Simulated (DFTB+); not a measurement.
# Geometry relaxation, with input and output: GeN2H6F4

System: GeN2H6F4 (cis-Ge(NH3)2F4).
Method: GFN2-xTB, R-SCC, dispersion built in (DFTB+ 25.1).

The geometry comes from this level: GFN2-xTB.

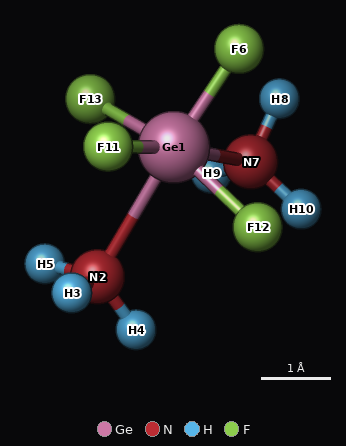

The input geometry (ball-and-stick view, seen at a tilt; atoms are numbered from 1 in the order of the input). Sticks mark near contacts.

Input file (dftb_in.hsd):
```
Geometry = xyzFormat {
  <<< "geo.xyz"
}
Driver = GeometryOptimisation {
  Optimiser = Rational {}
  MaxSteps = 200
  Convergence = {
    GradElem = 0.003
  }
  AppendGeometries = Yes
}
Hamiltonian = xTB {
  Method = "GFN2-xTB"
  Charge = 0
  SCCTolerance = 1e-08
  Filling = Fermi {
    Temperature [Kelvin] = 300
  }
}
Analysis = {
  PrintForces = Yes
}
Options = {
  WriteResultsTag = Yes
}
ParserOptions = {
  ParserVersion = 14
}
```

File geo.xyz:
```
13

Ge    -0.677200     0.000960    -0.678960
N     -0.660730    -0.040750     1.565910
H     -1.618150     0.226040     1.768550
H     -0.037290     0.617340     2.016500
H     -0.503550    -0.982180     1.904970
F     -0.507190     0.041190    -2.404290
N      1.566970     0.039550    -0.658650
H      1.770610    -0.172030    -1.629640
H      2.007130    -0.659260    -0.073270
H      1.914830     0.966670    -0.445980
F     -2.402810    -0.038180    -0.506910
F     -0.462410     1.740710    -0.390150
F     -0.390210    -1.740080    -0.468090
```

Command:
```bash
dftb+ > output.log
```

Log:
```
|  DFTB+ development version (commit: a23bfb2)

Reading input file 'dftb_in.hsd'
Parser version: 14

--------------------------------------------------------------------------------

Processed input in HSD format written to 'dftb_pin.hsd'

Starting initialization...
--------------------------------------------------------------------------------
OpenMP threads:              1
Chosen random seed:          1187692778
Current stacksize:           unlimited
Mode:                        Geometry optimisation relaxation
Self consistent charges:     Yes
SCC-tolerance:                 0.100000E-07
Max. scc iterations:                    100
Shell resolved Hubbard:      Yes
Spin polarisation:           No
Nr. of up electrons:            24.000000
Nr. of down electrons:          24.000000
Periodic boundaries:         No
Electronic solver:           Relatively robust
Mixer:                       Broyden mixer
Mixing parameter:                  0.200000
Nr. of chrg. vec. in memory:            100
Max. SCC-cycles:                        100
Max. nr. of geometry steps:             200
tblite library version:      0.3.0
-> parametrization:          GFN2-xTB
-> repulsion:                Yes
-> dispersion:               Yes
-> halogen bonding:          No
-> electrostatics:           Yes
   -> isotropic:             Yes
   -> anisotropic:           Yes
   -> third-order:           Yes
Electronic temperature:              0.950045E-03 H      0.258520E-01 eV
Initial charges:             Set automatically (system chrg:   0.000E+00)
Included shells:            Ge:  s, p, d
                             N:  s, p
                             H:  s
                             F:  s, p
Extra options:
                             Mulliken analysis
                             Force calculation
Force type                   original

--------------------------------------------------------------------------------

***  Geometry step: 0

 iSCC Total electronic   Diff electronic      SCC error
    1   -0.29699472E+02    0.00000000E+00    0.15251777E+01
    2   -0.29992881E+02   -0.29699472E+02    0.85287572E+00
    3   -0.30017335E+02   -0.29340892E+00    0.63851587E+00
    4   -0.30026314E+02   -0.24454254E-01    0.69667943E+00
    5   -0.30025895E+02   -0.89788234E-02    0.30108486E+00
    6   -0.30024785E+02    0.41856439E-03    0.21769513E-01
    7   -0.30025164E+02    0.11107511E-02    0.78922026E-02
    8   -0.30025200E+02   -0.37911962E-03    0.54766946E-02
    9   -0.30025273E+02   -0.35859350E-04    0.37946491E-02
   10   -0.30025288E+02   -0.73853638E-04    0.11817863E-02
   11   -0.30025291E+02   -0.14519422E-04    0.32601516E-03
   12   -0.30025289E+02   -0.25754259E-05    0.12008675E-03
   13   -0.30025289E+02    0.17407004E-05    0.22317303E-04
   14   -0.30025288E+02    0.22283701E-06    0.34095298E-05
   15   -0.30025288E+02    0.23746939E-06    0.45885313E-05
   16   -0.30025288E+02    0.45656456E-08    0.82320042E-06
   17   -0.30025288E+02    0.60158037E-07    0.34000558E-07
   18   -0.30025288E+02    0.82722735E-08    0.25209216E-07
   19   -0.30025288E+02    0.54495075E-10    0.39731238E-08

Total Energy:                      -29.9095943995 H         -813.8815 eV
Extrapolated to 0K:                -29.9095943995 H         -813.8815 eV
Total Mermin free energy:          -29.9095943995 H         -813.8815 eV
Force related energy:              -29.9095943995 H         -813.8815 eV

total energy  -2.9909594E+01 H       energy change -2.9909594E+01 H
gradient norm  3.2928316E-04 H/a0    max. gradient  1.2823708E-04 H/a0
step length    0.0000000E+00 a0      max. step      0.0000000E+00 a0

Geometry converged

--------------------------------------------------------------------------------
--------------------------------------------------------------------------------
SCC                                    +       0.02 ( 78.6%)       0.04 ( 84.8%)
--------------------------------------------------------------------------------
Missing                                +       0.01 ( 21.4%)       0.01 ( 15.2%)
Total                                  =       0.03 (100.0%)       0.05 (100.0%)
--------------------------------------------------------------------------------
```

File detailed.out:
```
Fermi distribution function

Geometry optimization step: 0

********************************************************************************
 iSCC Total electronic   Diff electronic      SCC error
   19   -0.30025288E+02    0.54495075E-10    0.39731238E-08
********************************************************************************

 Total charge:    -0.00000000

 Atomic gross charges (e)
 Atom           Charge
    1       0.51573737
    2      -0.30428045
    3       0.22489760
    4       0.20209527
    5       0.21160705
    6      -0.27543707
    7      -0.30423172
    8       0.22498728
    9       0.20320943
   10       0.21068991
   11      -0.27556740
   12      -0.31671251
   13      -0.31699476

Nr. of electrons (up):     48.00000000
Atom populations (up)
 Atom       Population
    1       3.48426263
    2       5.30428045
    3       0.77510240
    4       0.79790473
    5       0.78839295
    6       7.27543707
    7       5.30423172
    8       0.77501272
    9       0.79679057
   10       0.78931009
   11       7.27556740
   12       7.31671251
   13       7.31699476

l-shell populations (up)
 Atom Sh.   l       Population
    1   1   0       1.32945077
    1   2   1       1.26299952
    1   3   2       0.89181234
    2   1   0       1.30453528
    2   2   1       3.99974517
    3   1   0       0.77510240
    4   1   0       0.79790473
    5   1   0       0.78839295
    6   1   0       1.74888470
    6   2   1       5.52655237
    7   1   0       1.30435265
    7   2   1       3.99987907
    8   1   0       0.77501272
    9   1   0       0.79679057
   10   1   0       0.78931009
   11   1   0       1.74897419
   11   2   1       5.52659322
   12   1   0       1.77291599
   12   2   1       5.54379652
   13   1   0       1.77305164
   13   2   1       5.54394312

Orbital populations (up)
 Atom Sh.   l   m       Population  Label
    1   1   0   0       1.32945077  s
    1   2   1  -1       0.41152339  p_y
    1   2   1   0       0.42571379  p_z
    1   2   1   1       0.42576234  p_x
    1   3   2  -2       0.22503669  d_xy
    1   3   2  -1       0.12756134  d_yz
    1   3   2   0       0.14918060  d_z2
    1   3   2   1       0.24090407  d_xz
    1   3   2   2       0.14912965  d_x2-y2
    2   1   0   0       1.30453528  s
    2   2   1  -1       1.22120546  p_y
    2   2   1   0       1.53035056  p_z
    2   2   1   1       1.24818916  p_x
    3   1   0   0       0.77510240  s
    4   1   0   0       0.79790473  s
    5   1   0   0       0.78839295  s
    6   1   0   0       1.74888470  s
    6   2   1  -1       1.92171502  p_y
    6   2   1   0       1.68790051  p_z
    6   2   1   1       1.91693684  p_x
    7   1   0   0       1.30435265  s
    7   2   1  -1       1.21960417  p_y
    7   2   1   0       1.24909654  p_z
    7   2   1   1       1.53117836  p_x
    8   1   0   0       0.77501272  s
    9   1   0   0       0.79679057  s
   10   1   0   0       0.78931009  s
   11   1   0   0       1.74897419  s
   11   2   1  -1       1.92173869  p_y
   11   2   1   0       1.91700412  p_z
   11   2   1   1       1.68785040  p_x
   12   1   0   0       1.77291599  s
   12   2   1  -1       1.68482280  p_y
   12   2   1   0       1.92808192  p_z
   12   2   1   1       1.93089180  p_x
   13   1   0   0       1.77305164  s
   13   2   1  -1       1.68465505  p_y
   13   2   1   0       1.93104652  p_z
   13   2   1   1       1.92824155  p_x

Fermi level:                        -0.3300933068 H           -8.9823 eV
Band energy:                       -26.7662695934 H         -728.3473 eV
TS:                                  0.0000000000 H            0.0000 eV
Band free energy (E-TS):           -26.7662695934 H         -728.3473 eV
Extrapolated E(0K):                -26.7662695934 H         -728.3473 eV
Input / Output electrons (q):     48.0000000000     48.0000000000

Energy H0:                         -30.0973735172 H         -818.9912 eV
Energy SCC:                          0.0720852720 H            1.9615 eV
Total Electronic energy:           -30.0252882452 H         -817.0297 eV
Repulsive energy:                    0.1230543532 H            3.3485 eV
Total energy:                      -29.9095943995 H         -813.8815 eV
Extrapolated to 0:                 -29.9095943995 H         -813.8815 eV
Total Mermin free energy:          -29.9095943995 H         -813.8815 eV
Force related energy:              -29.9095943995 H         -813.8815 eV

Non-constrained calculation

SCC converged

Full geometry written in geo_end.{xyz|gen}

Total Forces
    1      0.000005401500     -0.000095780781      0.000042163821
    2      0.000094720701      0.000088071050      0.000052572466
    3     -0.000124572165     -0.000081977832      0.000013637276
    4      0.000065278296     -0.000010666550     -0.000063204821
    5     -0.000026650048     -0.000010968690      0.000016260084
    6      0.000022370486      0.000031611260     -0.000105408754
    7      0.000009949380      0.000030117029     -0.000040151769
    8      0.000012045590     -0.000011313624     -0.000025578979
    9     -0.000001538205     -0.000028438116      0.000030662162
   10      0.000036595790      0.000012297961      0.000027876476
   11     -0.000026215696      0.000014596061     -0.000001412276
   12     -0.000034532540     -0.000065784845      0.000009551293
   13     -0.000032853088      0.000128237077      0.000043033019

Maximal derivative component:        0.128237E-03 au

Dipole moment:    2.61841208   -0.00148677    2.62252211 au
Dipole moment:    6.65534019   -0.00377898    6.66578685 Debye

Geometry converged
```

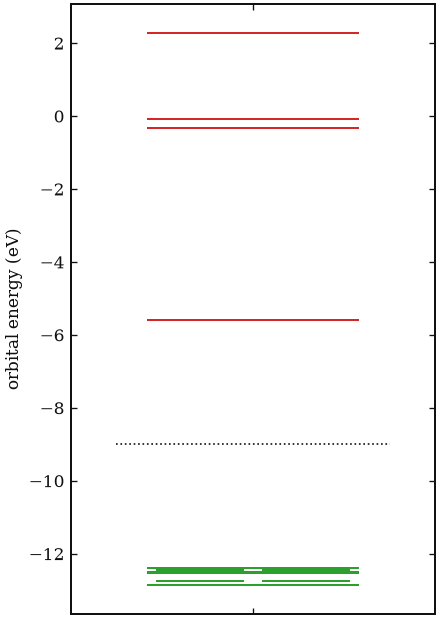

Orbital energies near the frontier; the dotted line parts filled from empty levels, and levels within 0.02 eV of each other stand side by side. Highest filled −12.38 eV, lowest empty −5.58 eV, 6.80 eV apart.

Key numbers:

| quantity | value |
| --- | --- |
| outcome | converged |
| total energy | −29.909594 hartree |
| basis functions | 39 |
| largest force | 0.008 eV/Å |
| HOMO | −12.38 eV |
| LUMO | −5.59 eV |
| dipole moment | 9.42 D |
| hardware | 1 thread of AMD EPYC (Zen 3), 192 GiB of memory available, shared host |
| peak memory | 0.071 GiB |

Remarks:

Settings chosen away from the usual ones: gtol. These settings are looser than, or depart from, a standard set-up, so the numbers are not reference values for this system.

Run time: the DFTB+ run behind this (13 atoms in its input) took 0.1 s on one thread of AMD EPYC 7R43 (Zen 3). The machine was shared with other jobs, which can slow a run.
